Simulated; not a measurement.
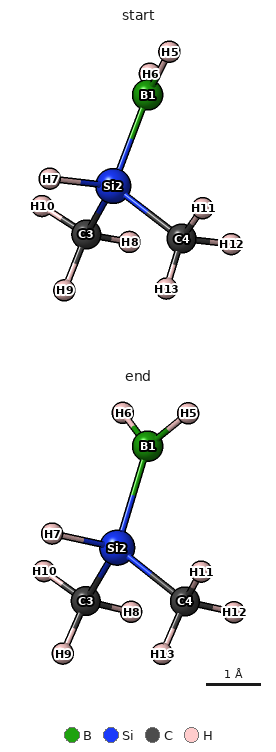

The structure of C2H9BSi (coarse preliminary run) before (top) and after (bottom) a relaxation, at one scale.

The picture is a ball-and-stick view, seen from a free direction.

The start comes from a force field.

Computed with RKS PBE-D4/def2-SVP. (force threshold 0.03 eV/Å; at most 200 steps)

Describe what moved and what it gained.

The energy falls by 0.629 eV in 11 accepted moves (13 points after the start). The largest force component goes from 5.1 to 0.019 eV/Å. The line search rejected the trial steps at points 2, 7 of the run, counted from 0. The forces were under the threshold at step 6 (counted from 0), but the run went on from there. H6 moves most after the best rigid fit: 0.68 Å. By element the largest moves are H 0.68 Å, B 0.18 Å, C 0.12 Å, Si 0.12 Å. Near-neighbour distances that change, for instance: B1–Si2 1.872 → 2.013 Å, C4–H13 1.008 → 1.109 Å, Si2–C4 1.827 → 1.899 Å, C4–H12 1.163 → 1.109 Å. Bond angles that change, for instance: B1–Si2–H7 109.9° → 100.3°, B1–Si2–C3 109.0° → 114.6°, Si2–C4–H13 115.3° → 111.1°. Among other motions, groups turn about B1–Si2 by about 30°. The run took 11 s on 4 threads of Intel Xeon Platinum 8375C @ 2.90GHz, with other jobs on the host.
